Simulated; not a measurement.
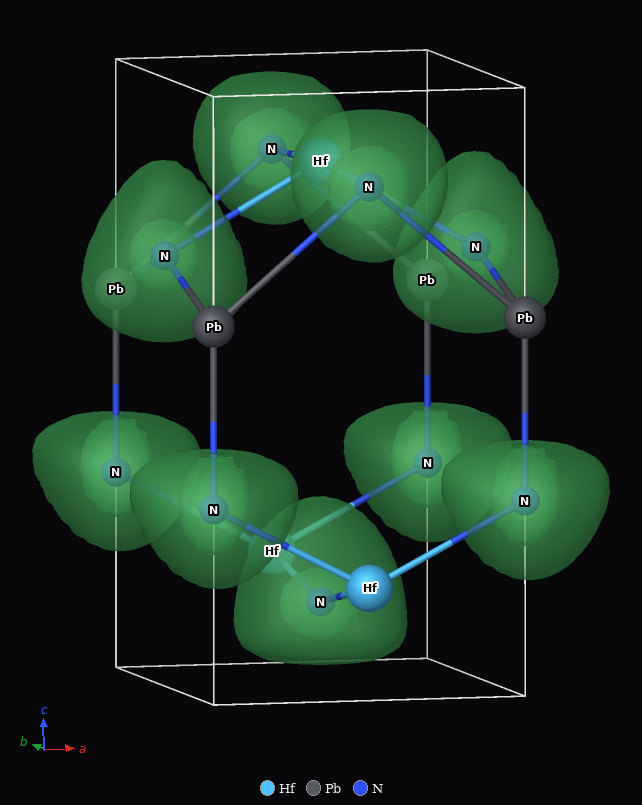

Figure 1: Hf2PbN4. Isosurface of the ELF at 0.7 (green), seen slightly off an axis. Only the valence region is drawn (cores and ρ < 0.01 e/Å³ removed). Sticks mark near contacts.

Space group Pm; a cell that goes back to a database of computed crystals (as listed there, or changed since), not necessarily the ambient phase; started from the Al2ZnSe4-6 prototype, which need not be the ambient phase.

Method: DFT, r2SCAN+rVV10, plane waves, PAW.

Core electrons are frozen (PAW), and the valence fields are smoothed inside the atomic spheres.

```yaml
crystal:
  lattice:
    - [0.00000, 3.72229, 0.00000]
    - [4.28914, 0.00000, 0.00491]
    - [0.01984, 0.00000, -7.05572]
  atoms:
    - { symbol: Hf, position: [0.50000, 0.99816, 0.18459] }
    - { symbol: Hf, position: [0.50000, 0.49919, 0.85530] }
    - { symbol: Pb, position: [0.00000, 0.00000, 0.62204] }
    - { symbol: N, position: [0.00000, 0.49959, 0.70753] }
    - { symbol: N, position: [0.50000, 0.49844, 0.13177] }
    - { symbol: N, position: [0.50000, 0.99918, 0.84447] }
    - { symbol: N, position: [0.00000, 0.99788, 0.32095] }
```

> Where are the electrons localised?

The ELF exceeds this value in four regions wrapped around N (the valence shell of each), counted in one cell of 7 atoms. Any copies at cell faces, edges or corners count once. Profiles from the grid: Hf–N (1.95 Å): the ELF peaks at about 0.80 in the valence shell of N, 0.6 Å from its nucleus, and is about 0.30 at the midpoint: no shared electron pair shows on this line. Pb–N (2.12 Å): the ELF peaks at about 0.70 in the valence shell of N, 0.6 Å from its nucleus, and is about 0.30 at the midpoint.

Time and hardware: the r2SCAN+rVV10 single point behind this (7 atoms in its input) took 53 s (wall time) on 4 threads of Arm Neoverse V1, with a peak memory of 0.91 GiB. Command: `dft run input.yaml --threads 4 --pin off --max-ram 4608MiB --backend cpu --events-out ev --progress --plain --runs-dir out`. The host was shared, so the time is rough. The program was a development build.
